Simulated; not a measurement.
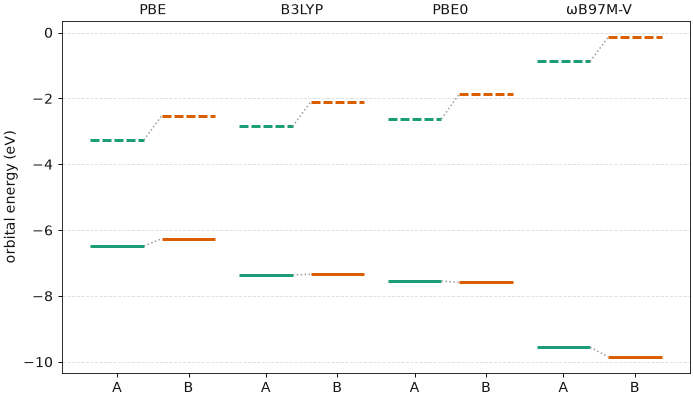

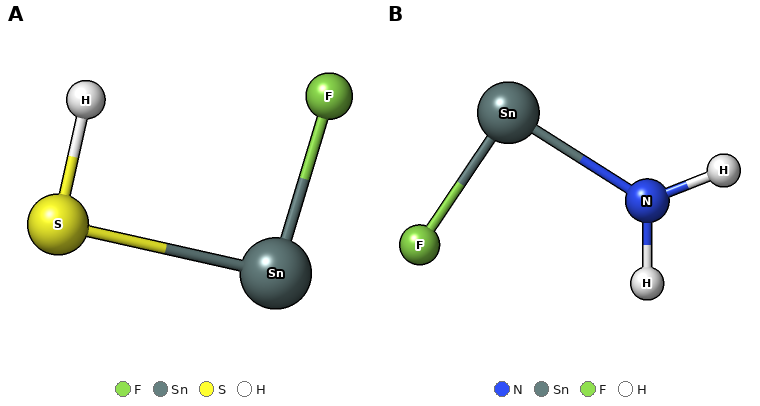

One change: A, SnHSF (SMILES [F][Sn][SH]), becomes B, SnNH₂F (SMILES [NH2][Sn][F]). SH on Sn is replaced by NH₂. HOMO (solid) and LUMO (dashed) computed in def2-TZVPP at PBE0-D4/def2-TZVP geometries, both minima by their frequencies, gas phase.

Q: What does the change do to HOMO and LUMO?

A: PBE: the HOMO rises by 0.22 eV, the LUMO rises by 0.74 eV, and the separation goes from 3.22 to 3.74 eV. B3LYP: the HOMO rises by 0.02 eV, the LUMO rises by 0.74 eV, and the separation goes from 4.51 to 5.23 eV. PBE0: the HOMO falls by 0.04 eV, the LUMO rises by 0.75 eV, and the separation goes from 4.93 to 5.72 eV. ωB97M-V: the HOMO falls by 0.29 eV, the LUMO rises by 0.73 eV, and the separation goes from 8.68 to 9.71 eV.

Q: Do the functionals agree on the effect?

A: Not on every direction; the HOMO shift lies between −0.29 and 0.22 eV and the LUMO shift between 0.73 and 0.75 eV, while the separations themselves differ by up to 6.0 eV between functionals.

Caveats: core potentials past krypton; spin-orbit coupling is left out, and with Sn it can shift these values.
